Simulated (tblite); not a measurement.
**Geometry relaxation of C₄H₈O₂Si**

- system: C₄H₈O₂Si, SMILES C=C[SiH]1OCCO1
- method: GFN2-xTB geometry optimisation, gas phase (tblite 0.8.0)

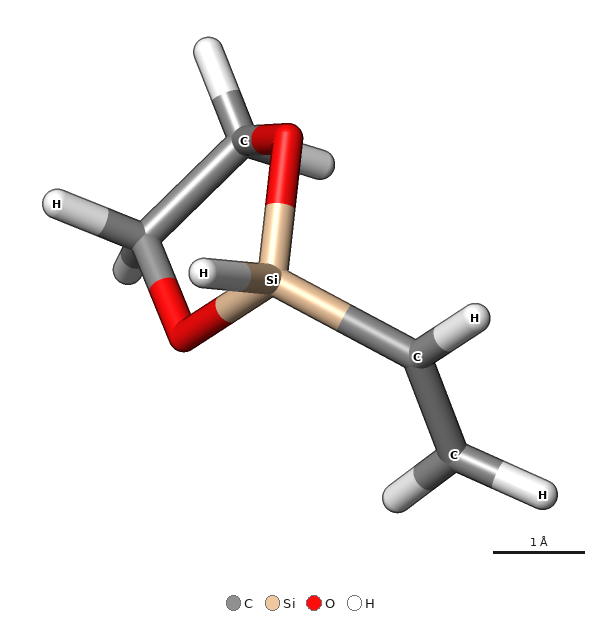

Fig. 1: The starting structure (stick view, seen at a tilt). Bond lengths as drawn: C–C 1.36 to 1.54 Å, C–H 1.07 to 1.10 Å, C–O 1.44 Å, C–Si 1.81 Å, H–Si 1.48 Å and O–Si 1.67 to 1.69 Å.

The input
```
{"job": {"xc": "GFN2-xTB", "basis": "xTB", "kind": "relax"}, "charge": 0, "multiplicity": 1}
C      2.664400    -0.355200     0.240800
C      1.860300     0.352200    -0.592900
Si     0.188200     0.953100    -0.226600
O     -0.375500     0.508700     1.281200
C     -1.681400    -0.072100     1.117000
C     -1.709500    -0.702200    -0.290300
O     -0.985900     0.188400    -1.164400
H      2.351400    -0.624100     1.250800
H      3.651100    -0.670200    -0.073600
H      2.213000     0.599400    -1.572600
H      0.057100     2.419300    -0.395800
H     -1.876900    -0.815200     1.892800
H     -2.431200     0.731600     1.208000
H     -1.198500    -1.678700    -0.295500
H     -2.731000    -0.827000    -0.650400
```

The first line tells a small driver script what to run in tblite; the rest is the geometry in Å.

Launch command:
```bash
OMP_NUM_THREADS=1 python <driver script> task.json out
```

Output
```
step      E/eV     max force
  0    -613.41779    2.863
  1    -613.52950    2.107
  2    -613.57481    0.327
  3    -613.58442    0.240
  4    -613.59355    0.184
  5    -613.59653    0.158
  6    -613.60198    0.157
  7    -613.60452    0.128
  8    -613.60628    0.118
  9    -613.60768    0.122
 10    -613.60963    0.111
 11    -613.61174    0.145
 12    -613.61374    0.139
 13    -613.61542    0.101
 14    -613.61710    0.106
 15    -613.61898    0.104
 16    -613.62089    0.112
 17    -613.62259    0.122
 18    -613.62418    0.116
 19    -613.62595    0.107
 20    -613.62810    0.127
 21    -613.63049    0.120
 22    -613.63254    0.109
 23    -613.63383    0.085
 24    -613.63475    0.072
 25    -613.63574    0.085
 26    -613.63678    0.081
 27    -613.63785    0.080
 28    -613.63895    0.089
 29    -613.64009    0.098
 30    -613.64108    0.078
 31    -613.64177    0.061
 32    -613.64226    0.052
 33    -613.64281    0.061
 34    -613.64345    0.068
 35    -613.64399    0.063
 36    -613.64433    0.050
 37    -613.64457    0.029
 38    -613.64457    0.029
 39    -613.64464    0.027
 40    -613.64481    0.025
 41    -613.64488    0.030
 42    -613.64500    0.025
 43    -613.64511    0.025
 44    -613.64516    0.020
 45    -613.64521    0.017
 46    -613.64526    0.018
 47    -613.64530    0.017
 48    -613.64533    0.014
 49    -613.64536    0.013
 50    -613.64538    0.013
 51    -613.64541    0.016
 52    -613.64544    0.016
 53    -613.64547    0.014
 54    -613.64550    0.014
 55    -613.64553    0.014
 56    -613.64556    0.016
 57    -613.64558    0.012
 58    -613.64559    0.012
 59    -613.64560    0.011
 60    -613.64562    0.011
 61    -613.64563    0.011
 62    -613.64565    0.010
 63    -613.64566    0.009
 64    -613.64566    0.008
 65    -613.64567    0.008
 66    -613.64568    0.008
 67    -613.64568    0.007
 68    -613.64569    0.006
 69    -613.64570    0.007
 70    -613.64570    0.008
 71    -613.64571    0.008
 72    -613.64572    0.008
 73    -613.64573    0.006
 74    -613.64573    0.007
 75    -613.64574    0.007
 76    -613.64575    0.007
 77    -613.64575    0.007
 78    -613.64576    0.006
 79    -613.64576    0.006
 80    -613.64577    0.005
 81    -613.64578    0.006
 82    -613.64578    0.006
 83    -613.64579    0.005
 84    -613.64579    0.007
 85    -613.64580    0.008
 86    -613.64581    0.006
 87    -613.64581    0.004
 88    -613.64581    0.003
```

Trajectory as extended XYZ (Å, eV, eV/Å), 12 frames, from step=0 to step=88
```
15
Properties=species:S:1:pos:R:3:forces:R:3 step=0 energy=-613.41779
C     2.6644   -0.3552    0.2408   -0.9230   0.7830  -0.8580
C     1.8603    0.3522   -0.5929    2.1100  -1.5100   1.2110
Si    0.1882    0.9531   -0.2266   -1.9740   0.6060   0.3420
O    -0.3755    0.5087    1.2812   -0.8640  -0.4330  -0.8160
C    -1.6814   -0.0721    1.1170    0.6610   0.3030  -0.1940
C    -1.7095   -0.7022   -0.2903    0.4170   0.6350  -0.2790
O    -0.9859    0.1884   -1.1644   -0.0130  -0.3700   1.4240
H     2.3514   -0.6241    1.2508    0.1020   0.1530  -0.4860
H     3.6511   -0.6702   -0.0736   -0.1120   0.0080   0.1210
H     2.2130    0.5994   -1.5726    0.2970   0.0180  -0.2900
H     0.0571    2.4193   -0.3958   -0.0870  -0.4120  -0.0080
H    -1.8769   -0.8152    1.8928    0.2450   0.0440   0.0120
H    -2.4312    0.7316    1.2080    0.2230  -0.2020  -0.1470
H    -1.1985   -1.6787   -0.2955   -0.1280   0.2700   0.0790
H    -2.7310   -0.8270   -0.6504    0.0470   0.1070  -0.1130
15
Properties=species:S:1:pos:R:3:forces:R:3 step=8 energy=-613.60628
C     2.6706   -0.3518    0.2284    0.0020  -0.0110   0.0390
C     1.8858    0.3367   -0.5842    0.0150   0.0200   0.0090
Si    0.1581    0.9682   -0.2142    0.0180   0.0020  -0.0470
O    -0.4027    0.4913    1.2592    0.0000   0.0360  -0.0300
C    -1.6761   -0.0778    1.1161    0.0300   0.0010  -0.0020
C    -1.7172   -0.6863   -0.2887    0.0110   0.0200   0.0010
O    -0.9913    0.1888   -1.1094    0.0380  -0.0300  -0.0040
H     2.3515   -0.6126    1.2223   -0.0100  -0.0230   0.0640
H     3.6587   -0.6787   -0.0578    0.0060  -0.0040   0.0000
H     2.2577    0.5841   -1.5682    0.0190   0.0300  -0.0590
H     0.0086    2.4054   -0.4102   -0.0710  -0.0450  -0.0190
H    -1.8260   -0.8191    1.9037   -0.0200   0.0330  -0.0290
H    -2.4314    0.7134    1.1871    0.0080  -0.0580   0.1020
H    -1.2191   -1.6631   -0.2759   -0.0800   0.0010  -0.0590
H    -2.7316   -0.7905   -0.6797    0.0320   0.0280   0.0330
15
Properties=species:S:1:pos:R:3:forces:R:3 step=16 energy=-613.62089
C     2.6752   -0.3493    0.2396    0.0140  -0.0370   0.0680
C     1.9079    0.3497   -0.5804   -0.0200   0.0220   0.0140
Si    0.1688    0.9675   -0.2352   -0.0780   0.0180  -0.0120
O    -0.3954    0.5143    1.2429    0.0110  -0.0310   0.0490
C    -1.6580   -0.0797    1.1201    0.0280  -0.0150   0.0240
C    -1.7262   -0.6751   -0.2930   -0.0170  -0.0040  -0.0260
O    -0.9615    0.1559   -1.1203   -0.0260  -0.0300  -0.0250
H     2.3473   -0.6130    1.2289   -0.0560  -0.0100   0.0970
H     3.6620   -0.6898   -0.0324    0.0360   0.0140  -0.0390
H     2.2965    0.5886   -1.5589    0.0070   0.0670  -0.0860
H    -0.0763    2.3875   -0.4498    0.0780   0.0270  -0.0410
H    -1.7820   -0.8343    1.8995    0.0630  -0.0340  -0.0250
H    -2.4311    0.6871    1.2487    0.0380  -0.0040  -0.0470
H    -1.2844   -1.6780   -0.3057   -0.0620  -0.0140   0.0420
H    -2.7471   -0.7235   -0.6755   -0.0150   0.0290   0.0060
15
Properties=species:S:1:pos:R:3:forces:R:3 step=24 energy=-613.63475
C     2.6644   -0.3387    0.2694    0.0150   0.0080  -0.0040
C     1.9239    0.3758   -0.5633   -0.0310   0.0090  -0.0260
Si    0.1683    0.9660   -0.2738   -0.0650  -0.0220   0.0030
O    -0.3689    0.5223    1.2136   -0.0020  -0.0180   0.0480
C    -1.6174   -0.0988    1.1239   -0.0030   0.0020   0.0270
C    -1.7545   -0.6686   -0.2978    0.0000   0.0030  -0.0120
O    -0.9331    0.0923   -1.1350   -0.0260  -0.0080  -0.0430
H     2.3166   -0.6081    1.2532   -0.0420   0.0020  -0.0230
H     3.6530   -0.6807    0.0040    0.0450   0.0170   0.0330
H     2.3299    0.6320   -1.5316    0.0640   0.0060  -0.0330
H    -0.1015    2.3765   -0.5375    0.0620  -0.0260  -0.0110
H    -1.6808   -0.8854    1.8779   -0.0060   0.0250   0.0450
H    -2.3969    0.6482    1.3041   -0.0230  -0.0110   0.0420
H    -1.4226   -1.7122   -0.3218    0.0100   0.0030  -0.0370
H    -2.7847   -0.6125   -0.6566    0.0020   0.0120  -0.0090
15
Properties=species:S:1:pos:R:3:forces:R:3 step=32 energy=-613.64226
C     2.6585   -0.3225    0.2810    0.0150  -0.0060  -0.0020
C     1.9390    0.3851   -0.5758   -0.0220  -0.0040  -0.0060
Si    0.1696    0.9438   -0.3044   -0.0170  -0.0070  -0.0070
O    -0.3589    0.5205    1.1928    0.0210   0.0200   0.0150
C    -1.6001   -0.1186    1.1351    0.0260   0.0280   0.0080
C    -1.7841   -0.6647   -0.2965    0.0130   0.0260  -0.0080
O    -0.9333    0.0534   -1.1420   -0.0120   0.0270  -0.0330
H     2.2643   -0.6050    1.2438    0.0020  -0.0200  -0.0250
H     3.6649   -0.6443    0.0599    0.0280   0.0210   0.0390
H     2.3814    0.6673   -1.5216    0.0070  -0.0070  -0.0040
H    -0.0751    2.3524   -0.6019   -0.0040  -0.0250   0.0180
H    -1.6214   -0.9100    1.8880   -0.0020  -0.0300  -0.0420
H    -2.3833    0.6109    1.3662   -0.0170   0.0060  -0.0100
H    -1.5139   -1.7242   -0.3529   -0.0170  -0.0100   0.0390
H    -2.8121   -0.5364   -0.6433   -0.0210  -0.0200   0.0160
15
Properties=species:S:1:pos:R:3:forces:R:3 step=40 energy=-613.64481
C     2.6614   -0.3200    0.2807   -0.0090   0.0070  -0.0040
C     1.9419    0.3774   -0.5848   -0.0050  -0.0100   0.0210
Si    0.1711    0.9334   -0.3130   -0.0210   0.0010  -0.0090
O    -0.3568    0.5217    1.1884    0.0090  -0.0090  -0.0120
C    -1.5982   -0.1171    1.1350    0.0130   0.0080   0.0050
C    -1.7918   -0.6604   -0.2955    0.0040   0.0160   0.0070
O    -0.9464    0.0570   -1.1463    0.0020   0.0100  -0.0210
H     2.2510   -0.6154    1.2320    0.0060  -0.0180   0.0150
H     3.6796   -0.6199    0.0854    0.0150   0.0100  -0.0030
H     2.3916    0.6722   -1.5231    0.0080   0.0000  -0.0040
H    -0.0614    2.3446   -0.6032   -0.0100  -0.0060   0.0030
H    -1.6159   -0.9184    1.8771    0.0030  -0.0030   0.0070
H    -2.3824    0.6088    1.3745    0.0020   0.0100   0.0020
H    -1.5249   -1.7207   -0.3465    0.0060  -0.0170  -0.0010
H    -2.8231   -0.5354   -0.6324   -0.0240   0.0010  -0.0070
15
Properties=species:S:1:pos:R:3:forces:R:3 step=48 energy=-613.64533
C     2.6620   -0.3211    0.2838    0.0020   0.0070   0.0000
C     1.9404    0.3748   -0.5812   -0.0030   0.0000  -0.0040
Si    0.1683    0.9318   -0.3188    0.0000   0.0020   0.0060
O    -0.3519    0.5174    1.1840   -0.0040  -0.0120  -0.0070
C    -1.5958   -0.1159    1.1342   -0.0030   0.0010  -0.0040
C    -1.7946   -0.6589   -0.2963    0.0000   0.0000   0.0030
O    -0.9530    0.0592   -1.1511    0.0030   0.0080   0.0080
H     2.2561   -0.6240    1.2351   -0.0020  -0.0020  -0.0020
H     3.6829   -0.6111    0.0857    0.0060  -0.0010   0.0060
H     2.3935    0.6712   -1.5175    0.0060   0.0060  -0.0040
H    -0.0688    2.3438   -0.6028    0.0030  -0.0110  -0.0050
H    -1.6144   -0.9170    1.8771   -0.0030   0.0050  -0.0050
H    -2.3762    0.6137    1.3750    0.0010   0.0030   0.0010
H    -1.5256   -1.7190   -0.3473    0.0020  -0.0100  -0.0020
H    -2.8272   -0.5368   -0.6315   -0.0080   0.0050   0.0090
15
Properties=species:S:1:pos:R:3:forces:R:3 step=56 energy=-613.64556
C     2.6648   -0.3194    0.2846   -0.0030  -0.0010  -0.0030
C     1.9427    0.3742   -0.5821   -0.0060   0.0020   0.0020
Si    0.1687    0.9272   -0.3203   -0.0020   0.0030  -0.0030
O    -0.3476    0.5086    1.1830   -0.0040  -0.0030  -0.0150
C    -1.5959   -0.1162    1.1341    0.0030  -0.0020  -0.0010
C    -1.7981   -0.6585   -0.2958    0.0000   0.0040   0.0070
O    -0.9599    0.0625   -1.1516    0.0060   0.0000   0.0080
H     2.2560   -0.6283    1.2326   -0.0040   0.0030   0.0000
H     3.6882   -0.6042    0.0915    0.0030   0.0030  -0.0020
H     2.3980    0.6764   -1.5158    0.0010   0.0030   0.0030
H    -0.0699    2.3383   -0.6079    0.0080  -0.0090   0.0040
H    -1.6193   -0.9170    1.8768   -0.0050   0.0040   0.0030
H    -2.3719    0.6188    1.3741    0.0090  -0.0040   0.0010
H    -1.5274   -1.7183   -0.3498   -0.0060  -0.0010   0.0030
H    -2.8329   -0.5362   -0.6248    0.0000  -0.0010  -0.0080
15
Properties=species:S:1:pos:R:3:forces:R:3 step=64 energy=-613.64566
C     2.6654   -0.3183    0.2844    0.0000   0.0020  -0.0010
C     1.9436    0.3745   -0.5831   -0.0020   0.0030  -0.0010
Si    0.1688    0.9234   -0.3221   -0.0020   0.0010  -0.0010
O    -0.3445    0.5021    1.1812   -0.0020  -0.0010  -0.0040
C    -1.5957   -0.1168    1.1342    0.0000   0.0010   0.0010
C    -1.8010   -0.6589   -0.2954    0.0000   0.0030   0.0050
O    -0.9625    0.0612   -1.1519    0.0050  -0.0060   0.0020
H     2.2537   -0.6295    1.2304    0.0020  -0.0030  -0.0010
H     3.6906   -0.5982    0.0938    0.0020   0.0000   0.0030
H     2.4008    0.6818   -1.5139    0.0010   0.0000  -0.0020
H    -0.0657    2.3352   -0.6085   -0.0020  -0.0030   0.0040
H    -1.6232   -0.9161    1.8784    0.0010  -0.0010  -0.0030
H    -2.3673    0.6223    1.3748   -0.0010   0.0010  -0.0040
H    -1.5319   -1.7192   -0.3487   -0.0030   0.0020   0.0000
H    -2.8354   -0.5356   -0.6250    0.0010   0.0010   0.0030
15
Properties=species:S:1:pos:R:3:forces:R:3 step=72 energy=-613.64572
C     2.6664   -0.3171    0.2837    0.0020   0.0000   0.0000
C     1.9449    0.3756   -0.5840    0.0000  -0.0020   0.0000
Si    0.1693    0.9206   -0.3234   -0.0040  -0.0010   0.0020
O    -0.3430    0.4993    1.1802   -0.0030  -0.0030   0.0020
C    -1.5956   -0.1163    1.1338   -0.0020   0.0000   0.0010
C    -1.8026   -0.6594   -0.2950    0.0020   0.0010   0.0040
O    -0.9604    0.0556   -1.1524   -0.0010  -0.0010   0.0000
H     2.2532   -0.6321    1.2277    0.0000   0.0000   0.0010
H     3.6929   -0.5937    0.0960    0.0040  -0.0010  -0.0030
H     2.4026    0.6855   -1.5138    0.0030   0.0020   0.0000
H    -0.0662    2.3332   -0.6049   -0.0050   0.0000  -0.0030
H    -1.6256   -0.9152    1.8782    0.0010   0.0030   0.0010
H    -2.3654    0.6252    1.3728   -0.0010   0.0000   0.0010
H    -1.5379   -1.7208   -0.3466   -0.0040   0.0010  -0.0030
H    -2.8370   -0.5324   -0.6238    0.0070   0.0020  -0.0030
15
Properties=species:S:1:pos:R:3:forces:R:3 step=80 energy=-613.64577
C     2.6685   -0.3165    0.2826    0.0010   0.0000   0.0010
C     1.9466    0.3763   -0.5845    0.0020   0.0030   0.0030
Si    0.1700    0.9179   -0.3231   -0.0040  -0.0010   0.0020
O    -0.3421    0.4966    1.1805   -0.0030   0.0000   0.0020
C    -1.5963   -0.1159    1.1342   -0.0010  -0.0010  -0.0030
C    -1.8039   -0.6597   -0.2945    0.0000   0.0010   0.0010
O    -0.9572    0.0498   -1.1518   -0.0010  -0.0020  -0.0020
H     2.2543   -0.6342    1.2253    0.0010  -0.0020   0.0040
H     3.6960   -0.5906    0.0960    0.0020  -0.0010  -0.0030
H     2.4053    0.6899   -1.5125   -0.0010   0.0020  -0.0020
H    -0.0708    2.3299   -0.6039    0.0020   0.0010  -0.0040
H    -1.6281   -0.9134    1.8802   -0.0010   0.0020  -0.0040
H    -2.3648    0.6277    1.3716    0.0040  -0.0020   0.0010
H    -1.5451   -1.7227   -0.3459   -0.0020   0.0010   0.0020
H    -2.8368   -0.5271   -0.6257    0.0010   0.0000   0.0020
15
Properties=species:S:1:pos:R:3:forces:R:3 step=88 energy=-613.64581
C     2.6714   -0.3160    0.2822    0.0000  -0.0010  -0.0010
C     1.9484    0.3791   -0.5823    0.0000  -0.0030  -0.0010
Si    0.1703    0.9158   -0.3224   -0.0010  -0.0010   0.0000
O    -0.3421    0.4945    1.1810   -0.0010   0.0020   0.0010
C    -1.5973   -0.1156    1.1341    0.0000   0.0000   0.0000
C    -1.8053   -0.6599   -0.2943   -0.0020   0.0000   0.0010
O    -0.9536    0.0437   -1.1514   -0.0010  -0.0010   0.0000
H     2.2582   -0.6369    1.2244    0.0020  -0.0010   0.0000
H     3.6987   -0.5891    0.0933    0.0010   0.0010   0.0000
H     2.4060    0.6953   -1.5100    0.0010   0.0020   0.0010
H    -0.0736    2.3266   -0.6069    0.0020   0.0010   0.0000
H    -1.6315   -0.9130    1.8800    0.0010   0.0010   0.0000
H    -2.3640    0.6298    1.3714   -0.0010  -0.0020  -0.0010
H    -1.5528   -1.7243   -0.3438    0.0010   0.0010   0.0000
H    -2.8370   -0.5220   -0.6269   -0.0020   0.0010   0.0000
```

Key numbers

- outcome: converged
- total energy: −613.6458 eV
- hardware: 1 CPU thread, shared host
- wall time: 0.68 s
- peak memory: 0.18 GiB

Hardware used: one thread of Intel Xeon at 2.7 GHz. The machine was shared with other jobs.
